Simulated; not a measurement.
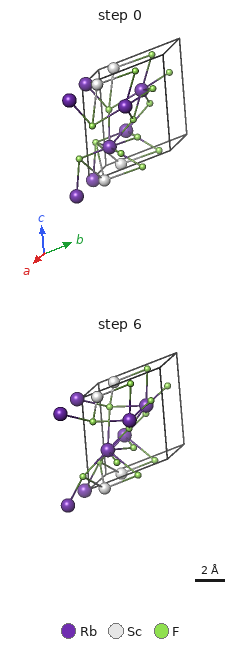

The structure of a crystal of Rb3ScF6 (built on the Pr3NF6-1 type type) before (top) and after (bottom) a relaxation, at one scale.

A ball-and-stick model of the cell of the calculation, repeated 2 × 1 × 1 with one cell outlined, seen slightly off an axis.

Method: DFT, PBEsol, plane waves, PAW. Set-up: plane-wave cutoff 420 eV; k-point mesh 6 × 4 × 4; occupations fermi dirac; smearing width 0.03 eV; no spin polarisation; cell and atoms relaxed; force threshold 0.01 eV/Å; at most 120 steps.

Summarise the run.

The run was cut off at its time limit before the relaxation converged, so the last structure is only a point on the way. After 6 geometry steps the energy has fallen by 881 meV per atom. The largest force component goes from 3.8 to 1.8 eV/Å. The pressure goes from −3.15 to 2.24 GPa. An F atom moves most relative to the cell: 0.99 Å along [−3 0 2]. Largest moves by element: F 0.99 Å, Rb 0.63 Å, Sc 0.11 Å. Cell: a 4.403 → 4.430 Å (+0.6 %), b 6.542 → 6.347 Å (−3.0 %), c 7.821 → 7.628 Å (−2.5 %), α 65.8° → 65.4°, β 75.5° → 72.0°, γ 89.7° → 88.6°. Volume −6.9 %. Among the contacts that change: F–Sc 2.970 → 1.786 Å, F–Sc 3.237 → 2.478 Å, F–Rb 2.753 → 3.258 Å, Rb–Sc 2.742 → 3.216 Å. Among the angles between lasting bonds that change: F–Rb–F 136.7° → 91.3°, Rb–F–Rb 97.7° → 135.5°, Rb–F–Rb 101.1° → 135.9°. The space group stays P1 (No. 1). Cost: 5.7 min on 4 threads of Intel(R) Xeon(R) Processor @ 2.50GHz (Skylake/Cascade Lake), on a shared host, peak memory 0.8 GiB.
